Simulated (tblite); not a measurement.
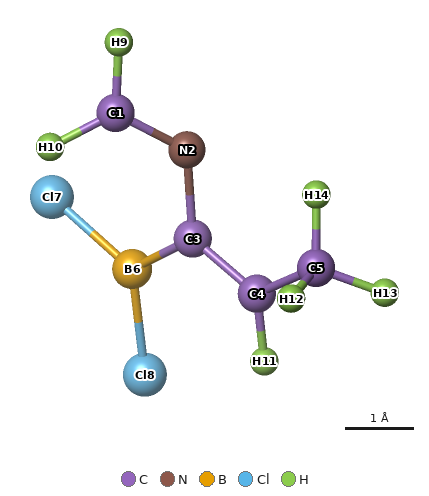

*The structure (ball-and-stick view, seen at an oblique angle; atoms are numbered from 1 in the order of the input).*

Frequency calculation of C4H6BCl2N

System: C4H6BCl2N.
Method: GFN2-xTB harmonic vibrations, gas phase (tblite 0.8.0).

It belongs to a series of runs on one base structure; here: H on C replaced by N=CH2.

Output:
```
mode    cm-1     km/mol
  1      36.5      0.48
  2     107.8      1.82
  3     124.3      1.60
  4     126.2      0.88
  5     150.2      3.87
  6     200.0      1.34
  7     241.6      2.93
  8     252.8      0.86
  9     325.5      7.21
 10     374.3      0.82
 11     404.6     24.62
 12     542.9      1.70
 13     621.8      4.11
 14     734.8     36.62
 15     775.8     78.43
 16     802.3      8.40
 17     873.4     99.96
 18     975.7      5.42
 19    1000.8     36.02
 20    1022.6      7.62
 21    1114.4     58.78
 22    1135.4     17.52
 23    1176.6     93.40
 24    1288.1      2.79
 25    1386.4     12.09
 26    1426.7     10.46
 27    1454.1     24.03
 28    1462.6      8.88
 29    1593.2    141.90
 30    1743.4     30.86
 31    2908.8     77.22
 32    2984.8     14.23
 33    3026.4     13.34
 34    3046.2      6.41
 35    3063.8     18.36
 36    3085.7     27.23
```

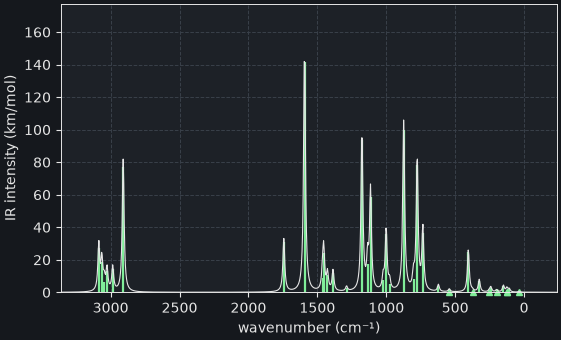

*Harmonic infrared spectrum, unscaled: sticks (degenerate modes added up, dark ones marked on the axis) with a Lorentzian envelope of 16 cm⁻¹ full width, scaled to the tallest stick.*

36 modes from 36 to 3086 cm⁻¹, none imaginary. The strongest line is at 1593 cm⁻¹ (142 km/mol).

This output came from the following input.

Input:
```
{"job": {"kind": "ir", "xc": "GFN2-xTB", "basis": "xTB"}, "charge": 0, "multiplicity": 1}
C      0.697637     2.077026    -0.040555
N      0.164445     1.053971     0.447774
C      0.412486    -0.248851     0.024898
C     -0.644224    -1.034157    -0.287830
C     -2.048650    -0.556159    -0.325825
B      1.868914    -0.800163     0.046252
Cl     3.197683     0.214768     0.470351
Cl     2.196626    -2.450289    -0.319476
H      0.467215     3.030925     0.412688
H      1.365480     2.086906    -0.905143
H     -0.463556    -2.062827    -0.562393
H     -2.359231    -0.376328    -1.356129
H     -2.714227    -1.309910     0.089997
H     -2.141276     0.374616     0.228466
```

The first line tells a small driver script what to run in tblite; the rest is the geometry in Å.

Launch command:
```bash
OMP_NUM_THREADS=1 python <driver script> task.json out
```

Summary:

```tsv
quantity	value
outcome	converged
total energy	−677.3213 eV
zero-point energy	59.4570 kcal/mol
hardware	1 CPU thread, shared host
wall time	0.54 s
peak memory	0.18 GiB
```

Hardware: one thread of Arm Neoverse V1. The machine was shared with other jobs.
